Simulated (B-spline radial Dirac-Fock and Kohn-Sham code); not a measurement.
The ion Ra⁸³⁺ in the configuration [He] 2s2 2p1. Level of theory: the impulse approximation on the Dirac–Fock momentum density (average of configuration); calculated with a B-spline radial code.

A figure with this caption is to be made: «The total Compton profile J(pz).» What will it show?

J(0) = 0.0847 a.u.⁻¹; the profile falls to half at pz ≈ 20 a.u. and is 0.0840 at 2 a.u. and 0.0820 at 4 a.u. Its area over all pz is the number of electrons, 5.

The computed plot:

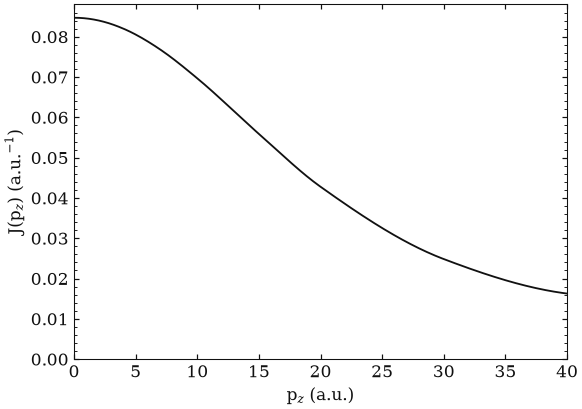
